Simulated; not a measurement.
System: SnSe₂, space group P-3m1 (No. 164) (cell built by us, not taken from a database).

Input of the run:
```
crystal:
  lattice:
    - [3.8251493298, 0.0, 0.0]
    - [-1.9125746649, 3.3126764929, 0.0]
    - [0.0, 0.0, 6.4761622269]
  atoms:
    - { symbol: Sn, position: [0.0, 0.0, 0.0] }
    - { symbol: Se, position: [0.3333333333, 0.6666666667, 0.2440745064] }
    - { symbol: Se, position: [0.6666666667, 0.3333333333, 0.7559254936] }
kpoints:
  mp_grid: { grid: [6, 6, 4] }
hamiltonian:
  xc: r2scan
scf:
  occupations: { method: fixed }
dielectric: {}
```

Run as:
```bash
dft run input.yaml --threads 2 --pin off --max-ram 20275MiB --backend cpu --events-out ev --progress --plain --runs-dir out
```

How it was computed, with an electronic-structure code: Born effective charges by linear response at the zone centre, in units of the proton charge, Cartesian axes of the given cell; DFT, r2SCAN, plane waves, PAW. Level: r2SCAN, no spin polarisation.

periodic directions 3; potentials PAW; wave cutoff 500 eV; k mesh 6×6×4.

Predict the mean Born effective charge of each atom. The cases: Sn; Se 1; Se 2.

The largest in size is that of Sn, 3.88 e, and the charges add up to 0.00 e. Sn is the most anisotropic: its diagonal components run from 1.64 to 5.00 e. The Born charge xx, in e, is 5.004 for Sn, −2.502 for Se 1 and −2.502 for Se 2. The Born charge zz, in e, is 1.643 for Sn, −0.821 for Se 1 and −0.821 for Se 2.

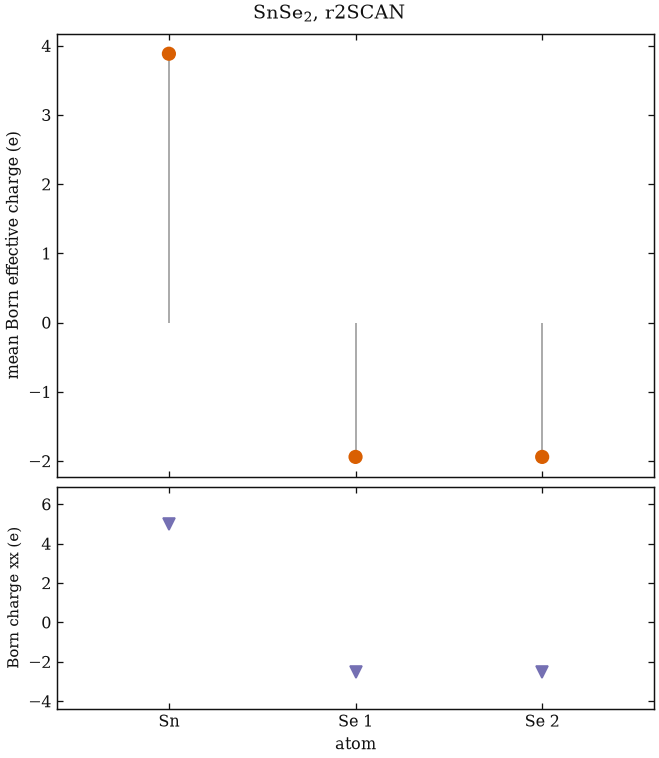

Run time: the run behind this (3 atoms in its input) took 3.4 min (wall time) on 2 threads of AMD EPYC 7R13 (Zen 3), with a peak memory of 2.2 GiB. The host was shared with other jobs. The program was a development build.
